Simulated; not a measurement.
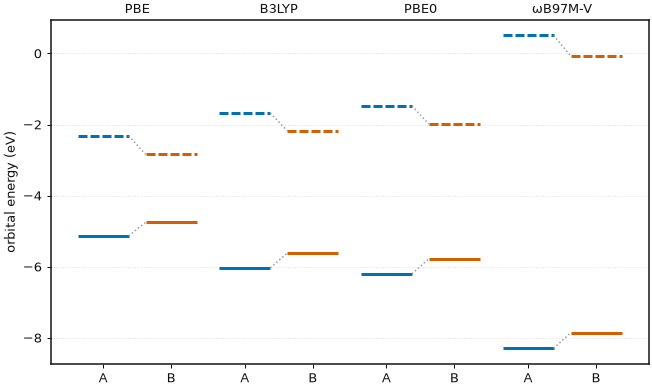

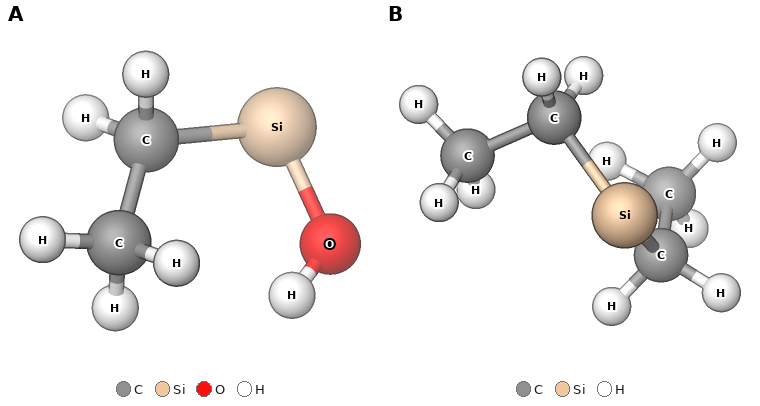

One change: A, C₂H₆OSi (SMILES CC[Si]O), becomes B, C₄H₁₀Si (SMILES CC[Si]CC). OH on Si is replaced by C₂H₅. HOMO (solid) and LUMO (dashed) computed in def2-TZVPP at PBE0-D4/def2-TZVP geometries, both minima by their frequencies, gas phase. Empty levels above zero depend strongly on the basis.

### What does the change do to HOMO and LUMO?

PBE: the HOMO rises by 0.38 eV, the LUMO falls by 0.52 eV, and the separation goes from 2.81 to 1.91 eV. B3LYP: the HOMO rises by 0.42 eV, the LUMO falls by 0.50 eV, and the separation goes from 4.36 to 3.44 eV. PBE0: the HOMO rises by 0.43 eV, the LUMO falls by 0.51 eV, and the separation goes from 4.72 to 3.79 eV. ωB97M-V: the HOMO rises by 0.43 eV, the LUMO falls by 0.57 eV, and the separation goes from 8.80 to 7.80 eV.

### Do the functionals agree on the effect?

They agree on the direction for both levels; the HOMO shift lies between 0.38 and 0.43 eV and the LUMO shift between −0.57 and −0.50 eV, while the separations themselves differ by up to 6.0 eV between functionals.

Note: one conformer of each flexible molecule.
